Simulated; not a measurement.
# Cs4C: what a guessed cell relaxes into, part 2 of 3

Where does this trial cell of Cs4C go when cell and atoms are let free?

DFT PBE, scalar-relativistic, plane waves, PAW. Earlier steps stand in the parts before.

### Step 4. Relaxation on the finer mesh

Input file input.yaml:

```yaml
crystal:
  lattice:
    - [6.2334453, 0.0, 0.0]
    - [0.0, 6.2334453, 0.0]
    - [0.0, 0.0, 6.2334453]
  atoms:
    - { symbol: Cs, position: [0.25, 0.25, 0.25] }
    - { symbol: Cs, position: [0.75, 0.75, 0.25] }
    - { symbol: Cs, position: [0.25, 0.75, 0.75] }
    - { symbol: Cs, position: [0.75, 0.25, 0.75] }
    - { symbol: C, position: [0.0, 0.0, 0.0], spin: 0.81 }
basis:
  ecutwfc: 420
kpoints:
  mp_grid: { grid: [6, 6, 6] }
hamiltonian:
  xc: pbe
scf:
  occupations: { method: gaussian, width: 0.1 }
output:
  forces: true
  stress: true
  eigenvalues: true
  populations: true
  write_density: true
  write_potential: true
  elf: true
  volumetric_format: npy
magnetization:
  spin_polarized: true
relax:
  adjacent_minimum: "off"
  f_tol: 0.01
  max_steps: 80
  cell: { stress_tol: 0.05 }
```

The run is started by

```bash
$ dft run input.yaml --threads 1 --pin off --max-ram 2048MiB --backend cpu --events-out ev --progress --plain --runs-dir out
```

The program printed:

```text
Warning: RAYON_NUM_THREADS=1 ignored (pool sized by the plan → 1); use --threads N
Engine: dft, aarch64-unknown-linux-gnu
Pseudopotentials: kind: paw
Pseudopotential: Cs, paw, valence charge 9, recommended cutoff 420 eV (normal), Cs.paw
Pseudopotential: C, paw, valence charge 4, recommended cutoff 420 eV (normal), C.paw
Functional definition: PBE
  parameter kappa = 0.804
  parameter beta = 0.06672455060314922
  exchange = pbe_x(kappa = kappa, mu = beta*pi^2/3)
  correlation = pbe_c(beta = beta)
Crystal: 5 atoms, lattice volume = 242.206 Å³
Basis set: ecut = 420 eV, 4729 PW (Γ), exchange–correlation on 90×90×90 points (8 copies of the dense FFT grid, shifted against one another)
Bands: 26, of which v1, the nominal top of the filled ones, is band 20 counted from 1 (19 counted from 0)
Symmetry: 24 space group operations
Space group: P-43m (ITA 215), of the structure as read, at distance tolerance 6.2e-5 Å
Magnetic group: BNS 215.70 (UNI 1572), of the structure as read, at distance tolerance 6.2e-5 Å
k-points: 20 of 216 (time reversal used)
Non-local potential: Cs, projectors of the file, l = 0: 3, l = 1: 2, l = 2: 2, l = 3: 2
Non-local potential: C, projectors of the file, l = 0: 2, l = 1: 2, l = 2: 1
PAW form: soft (Blöchl's): semilocal exchange-correlation on the pseudo side does not see the compensation charge
PAW one-centre angular grid: Cs, 194 points (default); XC on 64 Gauss nodes
PAW one-centre angular grid: C, 110 points (default); XC on 64 Gauss nodes
Initial density: superposition of atomic densities (chi_scale 0.1, normalization cell, long waves kept (reshape's long-wave potential 0.02 eV rms))
Starting moments: Σ|m| = 0.81 μB on 1 of 5 sites
Initial wavefunctions: pseudopotential atomic-orbital guess
Functional: x = pbe(κ = 0.804, μ = 0.2195149727645171), c = pbe(β = 0.06672455060314922)
SCF iter   1: F=—  HF=-22930.226308 eV  |F-HF|=—  |Δ(HF+E_count)|=         —  Δρ=2.74e-2 (↑1.69e-2 ↓2.74e-2)  dr2=1.52e1  dr2_m=7.25e-2  M=0.058 μB ∫|m|=0.481 μB  β_m=0.30  ethr=3.10e-3  ⟨swp⟩=7.2  Hψ=5061  notcnv=0
preconditioner: auto → Resta (q_TF=auto, 2.021 Å⁻¹)  ε∞=3.0  [insulator: Δε(μ)=0.139 eV  Ē_g=9.474 eV  σ=0.100 eV  W_gap=0.51  n_scr=32 (ndim 8)  ℏωp=13.5 eV  f_vac=0.000  D(μ)=1.77/eV (n_scr^D=6)  ε∞_Penn≈3.0]
spin=Collinear: Resta preconditioning applied to the charge; magnetization (m = ρ↑ − ρ↓) channel mixes plain (no charge-response kernel on spin).
SCF iter   2: F=—  HF=-22929.030130 eV  |F-HF|=—  |Δ(HF+E_count)|=    1.20e0  Δρ=1.52e-2 (↑1.52e-2 ↓1.48e-2)  dr2=4.65e0  dr2_m=5.12e-3  M=0.783 μB ∫|m|=0.985 μB  β_m=1.00  ethr=3.10e-3  ⟨swp⟩=3.9  Hψ=2254  notcnv=0  defer=63
preconditioner: auto → Kerker (q_TF=auto, 2.021 Å⁻¹)  [metal: Δε(μ)=0.008 eV  Ē_g=9.274 eV  σ=0.100 eV  W_gap=0.05  n_scr=32 (ndim 8)  ℏωp=13.5 eV  f_vac=0.000  D(μ)=6.39/eV (n_scr^D=32)]
spin=Collinear: Kerker preconditioning applied to the charge; magnetization (m = ρ↑ − ρ↓) channel mixes plain (no charge-response kernel on spin).
SCF iter   3: F=—  HF=-22928.643722 eV  |F-HF|=—  |Δ(HF+E_count)|=   3.86e-1  Δρ=4.73e-3 (↑4.36e-3 ↓4.73e-3)  dr2=3.98e-1  dr2_m=6.56e-4  M=0.583 μB ∫|m|=0.956 μB  β_m=0.30  ethr=3.10e-3  ⟨swp⟩=2.5  Hψ=1546  notcnv=0  defer=45
SCF iter   4: F=—  HF=-22928.627296 eV  |F-HF|=—  |Δ(HF+E_count)|=   1.64e-2  Δρ=4.15e-3 (↑2.61e-3 ↓4.15e-3)  dr2=2.90e-1  dr2_m=3.99e-3  M=0.721 μB ∫|m|=1.066 μB  β_m=1.00  ethr=9.95e-4  ⟨swp⟩=3.2  Hψ=2103  notcnv=0  defer=45
SCF iter   5: F=—  HF=-22928.596643 eV  |F-HF|=—  |Δ(HF+E_count)|=   3.07e-2  Δρ=1.02e-3 (↑1.02e-3 ↓9.14e-4)  dr2=1.84e-2  dr2_m=3.25e-4  M=0.644 μB ∫|m|=1.081 μB  β_m=1.00  ethr=7.24e-4  ⟨swp⟩=1.8  Hψ=1134  notcnv=0  defer=45
SCF iter   6: F=—  HF=-22928.603254 eV  |F-HF|=—  |Δ(HF+E_count)|=   6.61e-3  Δρ=8.61e-4 (↑3.87e-4 ↓8.61e-4)  dr2=9.69e-3  dr2_m=3.63e-4  M=0.644 μB ∫|m|=1.129 μB  β_m=1.00  ethr=4.61e-5  ⟨swp⟩=2.5  Hψ=1787  notcnv=0  defer=45
SCF iter   7: F=—  HF=-22928.603740 eV  |F-HF|=—  |Δ(HF+E_count)|=   4.86e-4  Δρ=4.50e-4 (↑3.10e-4 ↓4.50e-4)  dr2=2.53e-3  dr2_m=1.21e-4  M=0.635 μB ∫|m|=1.158 μB  β_m=1.00  ethr=2.42e-5  ⟨swp⟩=1.5  Hψ=1060  notcnv=0  defer=45
SCF iter   8: F=—  HF=-22928.604627 eV  |F-HF|=—  |Δ(HF+E_count)|=   8.86e-4  Δρ=2.27e-4 (↑2.27e-4 ↓8.89e-5)  dr2=4.45e-4  dr2_m=2.81e-5  M=0.620 μB ∫|m|=1.175 μB  β_m=0.30  ethr=6.34e-6  ⟨swp⟩=2.7  Hψ=1617  notcnv=0  defer=45
Mixer restart at iter 8: flushing history
spin-set hold released at iteration 8 (site moments contracting): the magnetisation degrees of freedom join the quasi-Newton model from the next iteration; the mixer history was flushed
SCF iter   9: F=—  HF=-22928.604845 eV  |F-HF|=—  |Δ(HF+E_count)|=   2.18e-4  Δρ=1.64e-4 (↑1.26e-4 ↓1.64e-4)  dr2=4.40e-5  dr2_m=3.94e-5  M=0.624 μB ∫|m|=1.184 μB  β_m=0.44  ethr=1.11e-6  ⟨swp⟩=2.0  Hψ=1081  notcnv=0  defer=45
SCF iter  10: F=—  HF=-22928.605018 eV  |F-HF|=—  |Δ(HF+E_count)|=   1.73e-4  Δρ=1.39e-4 (↑1.37e-4 ↓1.39e-4)  dr2=2.36e-5  dr2_m=3.92e-5  M=0.623 μB ∫|m|=1.193 μB  β_m=0.44  ethr=1.10e-7  ⟨swp⟩=2.0  Hψ=1208  notcnv=0  defer=45
SCF iter  11: F=—  HF=-22928.605206 eV  |F-HF|=—  |Δ(HF+E_count)|=   1.88e-4  Δρ=1.51e-4 (↑9.59e-5 ↓1.51e-4)  dr2=4.99e-5  dr2_m=3.27e-5  M=0.624 μB ∫|m|=1.210 μB  β_m=0.24  ethr=5.89e-8  ⟨swp⟩=2.5  Hψ=1679  notcnv=0  defer=45
SCF iter  12: F=—  HF=-22928.605293 eV  |F-HF|=—  |Δ(HF+E_count)|=   8.70e-5  Δρ=9.20e-5 (↑9.20e-5 ↓8.28e-5)  dr2=8.56e-6  dr2_m=1.63e-5  M=0.623 μB ∫|m|=1.225 μB  β_m=0.82  ethr=5.89e-8  ⟨swp⟩=2.5  Hψ=1689  notcnv=0  defer=45
SCF iter  13: F=—  HF=-22928.605377 eV  |F-HF|=—  |Δ(HF+E_count)|=   8.46e-5  Δρ=6.57e-6 (↑6.57e-6 ↓6.13e-6)  dr2=1.37e-6  dr2_m=6.21e-10  M=0.624 μB ∫|m|=1.263 μB  β_m=0.91  ethr=2.14e-8  ⟨swp⟩=3.5  Hψ=1986  notcnv=0  defer=45
SCF iter  14: F=—  HF=-22928.605377 eV  |F-HF|=—  |Δ(HF+E_count)|=   1.94e-7  Δρ=3.16e-6 (↑3.16e-6 ↓2.51e-6)  dr2=1.58e-7  dr2_m=4.75e-9  M=0.624 μB ∫|m|=1.262 μB  β_m=0.96  ethr=3.42e-9  ⟨swp⟩=2.0  Hψ=1129  notcnv=0  defer=45
SCF iter  15: F=—  HF=-22928.605377 eV  |F-HF|=—  |Δ(HF+E_count)|=   1.34e-7  Δρ=1.97e-6 (↑1.97e-6 ↓1.07e-6)  dr2=1.55e-8  dr2_m=4.29e-9  M=0.624 μB ∫|m|=1.262 μB  β_m=0.98  ethr=2.50e-10  ⟨swp⟩=15.9  Hψ=7890  notcnv=0
iter 16 did not close the SCF: its close was put off until two iterations running show no level that it waits for move by more than its bar (scf_convergence_deferred on its scf_iter line)
SCF iter  16: F=-22928.605378 eV  HF=-22928.605378 eV  |F-HF|=8.00e-11  |Δ(HF+E_count)|=   4.26e-8  Δρ=2.03e-7 (↑2.03e-7 ↓1.59e-7)  dr2=8.71e-10  dr2_m=7.65e-12  M=0.624 μB ∫|m|=1.263 μB  β_m=0.99  ethr=3.87e-11  ⟨swp⟩=9.2  Hψ=6000  notcnv=0
SCF iter  17: F=-22928.605378 eV  HF=-22928.605378 eV  |F-HF|=3.64e-11  |Δ(HF+E_count)|=  2.58e-10  Δρ=7.28e-8 (↑7.28e-8 ↓5.94e-8)  dr2=1.28e-10  dr2_m=6.07e-13  M=0.624 μB ∫|m|=1.263 μB  ethr=2.18e-12  ⟨swp⟩=4.5  Hψ=5136  notcnv=0
SCF 1 converged in 17 iterations: F = -22928.605378 eV  dr2 = 1.28e-10
relax step   1: F+E_penalty+E_count = -22928.60537753 eV  Δ(F+E_penalty+E_count) = +0.000e0 eV  max|allowed force component| = 2.581e-1 eV/Å  Δτ_max = 0.0000 Å  P = +2.805 GPa  Ω = 242.206 Å³  (17 SCF iters, dr2 threshold 1.00e-7 eV, accepted)
[... from here on, the SCF cycles and remarks between the steps are left out ...]
relax step   2: F+E_penalty+E_count = -22929.07335560 eV  Δ(F+E_penalty+E_count) = -4.680e-1 eV  max|allowed force component| = 3.700e-2 eV/Å  Δτ_max = 0.0392 Å  P = +1.243 GPa  Ω = 279.275 Å³  energy of the carried Pulay correction = -4.115e-3 eV  (10 SCF iters, dr2 threshold 5.00e-7 eV, accepted)
relax step   3: F+E_penalty+E_count = -22929.32121704 eV  Δ(F+E_penalty+E_count) = -2.479e-1 eV  max|allowed force component| = 5.258e-2 eV/Å  Δτ_max = 0.1184 Å  P = +0.775 GPa  Ω = 321.160 Å³  energy of the carried Pulay correction = -8.120e-3 eV  (9 SCF iters, dr2 threshold 5.00e-7 eV, accepted)
relax step   4: F+E_penalty+E_count = -22929.43395945 eV  Δ(F+E_penalty+E_count) = -1.127e-1 eV  max|allowed force component| = 1.974e-2 eV/Å  Δτ_max = 0.0523 Å  P = +0.196 GPa  Ω = 365.629 Å³  energy of the carried Pulay correction = -1.178e-2 eV  (9 SCF iters, dr2 threshold 5.00e-7 eV, accepted)
relax step   5: F+E_penalty+E_count = -22929.44188147 eV  Δ(F+E_penalty+E_count) = -7.922e-3 eV  max|allowed force component| = 4.995e-3 eV/Å  Δτ_max = 0.0139 Å  P = +0.014 GPa  Ω = 381.998 Å³  energy of the carried Pulay correction = -1.300e-2 eV  (9 SCF iters, dr2 threshold 9.57e-8 eV, accepted)
relax step   6: F+E_penalty+E_count = -22929.54599426 eV  Δ(F+E_penalty+E_count) = -1.041e-1 eV  max|allowed force component| = 4.051e-3 eV/Å  Δτ_max = 0.0000 Å  P = +0.273 GPa  Ω = 381.998 Å³  stress off target by 2.73e-1 GPa  SCF on the basis re-selected at this cell (its energy is not comparable with the rows above)  (8 SCF iters)
relax step   7: F+E_penalty+E_count = -22929.57685040 eV  Δ(F+E_penalty+E_count) = -3.086e-2 eV  max|allowed force component| = 4.422e-3 eV/Å  Δτ_max = 0.0347 Å  P = +0.101 GPa  Ω = 411.683 Å³  energy of the carried Pulay correction = -3.108e-3 eV  (8 SCF iters, dr2 threshold 1.86e-7 eV, accepted)
relax step   8: F+E_penalty+E_count = -22929.57725034 eV  Δ(F+E_penalty+E_count) = -3.999e-4 eV  max|allowed force component| = 1.390e-2 eV/Å  Δτ_max = 0.0675 Å  P = -0.018 GPa  Ω = 448.515 Å³  energy of the carried Pulay correction = -9.114e-3 eV  (10 SCF iters, dr2 threshold 2.56e-8 eV, accepted)
relax step   9: F+E_penalty+E_count = -22929.58147359 eV  Δ(F+E_penalty+E_count) = -4.223e-3 eV  max|allowed force component| = 1.377e-3 eV/Å  Δτ_max = 0.0273 Å  P = +0.003 GPa  Ω = 437.228 Å³  energy of the carried Pulay correction = -7.233e-3 eV  (9 SCF iters, dr2 threshold 1.21e-8 eV, accepted)
relax step  10: F+E_penalty+E_count = -22929.58899807 eV  Δ(F+E_penalty+E_count) = -7.524e-3 eV  max|allowed force component| = 1.486e-3 eV/Å  Δτ_max = 0.0000 Å  P = +0.009 GPa  Ω = 437.228 Å³  stress off target by 9.20e-3 GPa  SCF on the basis re-selected at this cell (its energy is not comparable with the rows above)  (7 SCF iters)
basis re-selected at this cell: Δ(F+E_penalty+E_count) = -7.524e-3 eV, ΔP = +0.006 GPa vs the last step (what re-selecting the basis moved, of the pressure what is left beyond the Pulay correction that the steps carried, after the strain that the cell walked since its last selection, with what the two solves' SCF thresholds leave and, on support functions, any second-order correction that the steps lacked; it is no measure of the basis error at this ecutwfc). The dense FFT grid was sized anew with the basis: this SCF ran on 54×54×54 points, the steps before it on 50×50×50, so part of this shift can come from that change (see relax.cell in the input reference). This SCF's stress stands 9.20e-3 GPa from its target on what of the cell is left free (relax.cell.stress_tol is 5.00e-2 GPa) and its largest allowed force component is 1.49e-3 eV/Å (relax.f_tol is 1.00e-2 eV/Å): within both
SCF converged after 7 iterations
Magnetization: 1.5544 μB (20.7772 up, 19.2228 down)
Absolute magnetization: 2.8120 μB (∫|ρ↑−ρ↓|, with the PAW one-centre terms)
Spin contamination: 0.6395 ħ² per cell (⟨S²⟩ above its minimum at these occupations)
Per-site moments (μB) at R_I (Å): [(0.01485384776877382, 1.2450243200454523), (0.01485384776877372, 1.2450243200454525), (0.014853847768773774, 1.2450243200454525), (0.014853847768773838, 1.2450243200454525), (1.7012804263408743, 1.2450243200454523)]
Free energy (F): -22929.588998 eV
Harris-Foulkes:  -22929.588998 eV  (|F-HF|=7.28e-12)
Internal energy: -22929.563395 eV  (E = F + TS)
E sigma→0 (E₀):  -22929.576196 eV
Entropy (-TS):   -0.025603 eV (-5.121 meV/atom)
Fermi energy:    2.424447 eV
--- Per-component energies (eV) ---
  E_band       = -357.023010
  E_kinetic    = 645.882672
  E_local      = -1835.078700  (includes V_loc(G=0)·N_el)
  E_nonlocal   = 149.174484
  E_hartree    = 664.323390
  E_xc         = -739.372839
  E_vxc        = -557.384216  (∫ρ·V_xc dr)
  E_paw        = -20364.942127  (= ΣΔE_a)
  E_vpaw       = -88.263958  (= ΣTr[D̂ρ^β])
  E_aug_tail   = -0.000002  (compensation charges beyond the density's cutoff)
  E_ewald      = -1449.550273
  E_smearing   = -0.025603  (= −TS)
  E_closure    = 0.000000  (closes the sum)
  Σ components = -22929.588998   (vs F -22929.588998, Δ=0.00e0)
--- Forces (eV/Å), atoms counted from 1 ---
  atom   1  Cs     0.00148583     0.00148583     0.00148583
  atom   2  Cs    -0.00148583    -0.00148583     0.00148583
  atom   3  Cs     0.00148583    -0.00148583    -0.00148583
  atom   4  Cs    -0.00148583     0.00148583    -0.00148583
  atom   5  C      0.00000000     0.00000000    -0.00000000
  max |Σ_I F_I| component: 1.64e-17 eV/Å
--- Stress (GPa, compression-positive) ---
        0.009198       0.000000      -0.000000
        0.000000       0.009198       0.000000
        0.000000       0.000000       0.009198
  P = ⅓ Tr σ = 0.0092 GPa (0.092 kbar)
--- Band table (eV; the first three rows and the last of 40) ---
  k-point 0 ↑: bands = ["-20.9631", "-20.9464", "-20.9464", "-20.9464", "-8.5691", "-7.9182", "-7.9182", "-7.8157", "-7.8157", "-7.8157", "-7.8103", "-7.8103", "-7.8103", "-7.6885", "-7.6885", "-7.6885", "-6.1082", "0.9556", "0.9556", "0.9556", "1.3308", "3.4894", "3.4894", "3.4894", "3.7959", "3.7959"]
[... 3 lines left out ...]
--- Relaxed structure (8 steps of the walk, 8 accepted, 2 SCFs on fresh bases) ---
  F+E_penalty+E_count = -22929.58899807 eV   max|allowed force component| = 1.486e-3 eV/Å   (the final SCF, on the basis selected at the relaxed cell)
  cell:  # Å, volume = 437.2282 Å³
    - [7.589900162112125, -4.44568828829387e-33, -5.4086335361586546e-33]
    - [-5.761740416958481e-33, 7.589900162112125, 1.4765660150257119e-33]
    - [-3.065411605991808e-33, 9.629918610181608e-34, 7.589900162112125]
  atoms:
    - { symbol: Cs, position: [0.22959223273121826, 0.22959223273121826, 0.22959223273121818] }
    - { symbol: Cs, position: [0.7704077672687817, 0.7704077672687817, 0.22959223273121818] }
    - { symbol: Cs, position: [0.22959223273121818, 0.7704077672687817, 0.7704077672687817] }
    - { symbol: Cs, position: [0.7704077672687817, 0.22959223273121818, 0.7704077672687817] }
    - { symbol: C, position: [1.113171539967982e-19, -4.45268615987196e-19, -3.3395146199039705e-19] }
--- Löwdin populations: 5 sites ---
  site symbol       q [e]    m [muB]
     0     Cs      8.6490    -0.1727
     1     Cs      8.6490    -0.1727
     2     Cs      8.6490    -0.1727
     3     Cs      8.6490    -0.1727
     4      C      5.0681     2.1988
  spilling = 0.008401 (of n_electrons = 40.000000)
```

It took 13 min on 1 thread of Arm Neoverse N1, shared host; peak memory 0.8 GiB.

Relaxation path:

```csv
step,energy from step 1 (eV/cell),largest force component (eV/Å),pressure (GPa),volume (Å³)
1,0.0000,0.2581,2.80,242.21
2,-0.4680,0.0370,1.24,279.28
3,-0.7158,0.0526,0.77,321.16
4,-0.8286,0.0197,0.20,365.63
5,-0.8365,0.0050,0.01,382.00
6,-0.9406,0.0041,0.27,382.00
7,-0.9715,0.0044,0.10,411.68
8,-0.9719,0.0139,-0.02,448.51
9,-0.9761,0.0014,0.00,437.23
10,-0.9836,0.0015,0.01,437.23
```

Step 1 is the start. Steps 6, 10 each repeat the geometry before them on a plane-wave basis chosen anew, so the energy can jump there without any move.

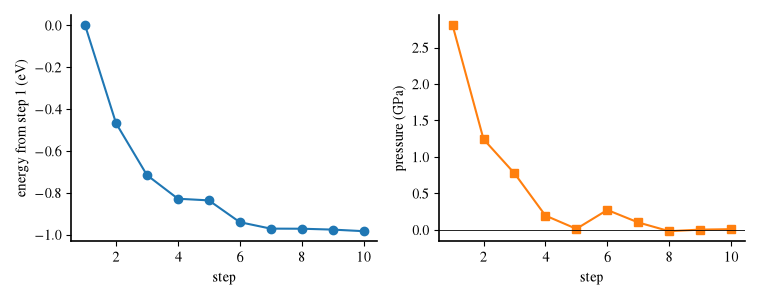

Energy and pressure along the relaxation.

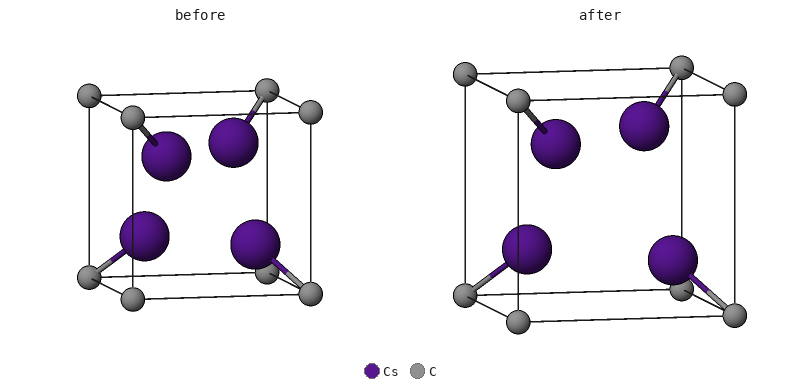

Before and after, at one scale.

|  | before | after | change |
| --- | --- | --- | --- |
| a (Å) | 6.233 | 7.590 | +21.8 % |
| b (Å) | 6.233 | 7.590 | +21.8 % |
| c (Å) | 6.233 | 7.590 | +21.8 % |
| volume (Å³/atom) | 48.44 | 87.45 | +80.5 % |
| shortest distance (Å) | 2.699 | 3.018 | +11.8 % |
| space group (0.01 Å) | P-43m | P-43m | same |

The run keeps the 24 symmetry operations of the start, so it could not have lowered the symmetry.

By site:

| atom | moment in the atom's sphere (μB) | Löwdin electrons |
| --- | --- | --- |
| Cs1 | 0.01 | 8.65 |
| Cs2 | 0.01 | 8.65 |
| Cs3 | 0.01 | 8.65 |
| Cs4 | 0.01 | 8.65 |
| C5 | 1.70 | 5.07 |

The Löwdin counts miss 0.34 of the 40 electrons, which the atomic orbitals do not span, so they are no charges.

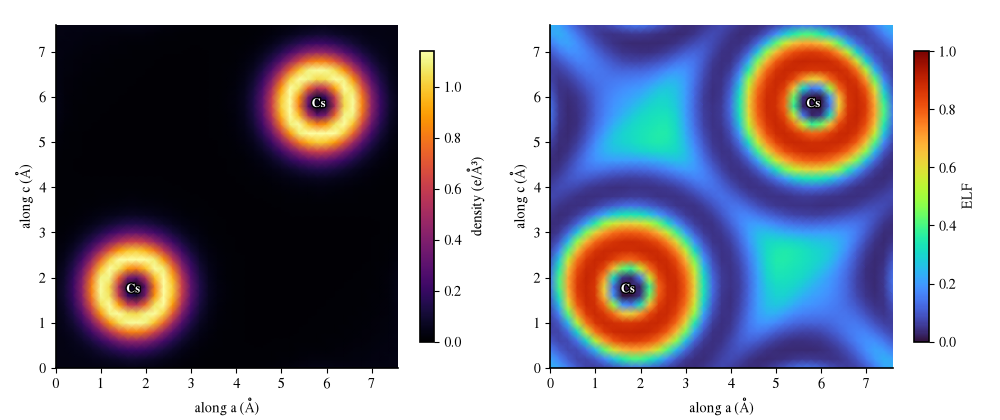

Density (left) and ELF (right) in a lattice plane of the grid's cell (edges 7.59 and 7.59 Å, at 0.230 of the third edge), which holds Cs. Only atoms in the plane are labelled. Both are smooth fields of the valence electrons: close to the nuclei they are not physical.

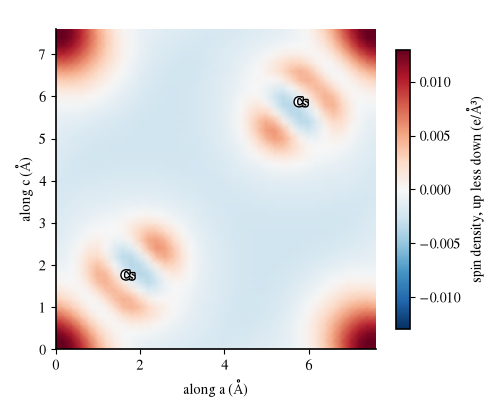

Spin density in a lattice plane of the grid's cell (edges 7.59 and 7.59 Å, at 0.230 of the third edge), which holds Cs.

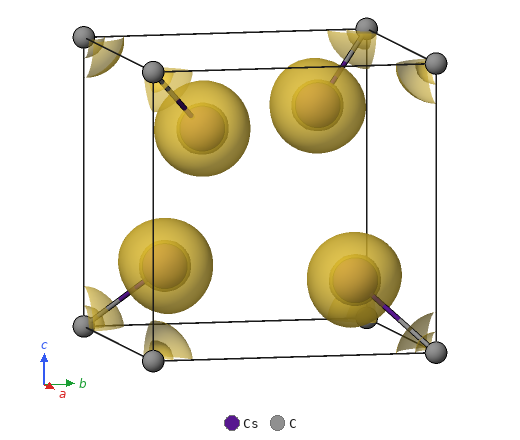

Surface of ELF = 0.80, drawn in one cell.

Maxima of ELF outside the ion cores: 0.86 in the shell around C, 0.8 Å from C.

[end of part 2 of 3]
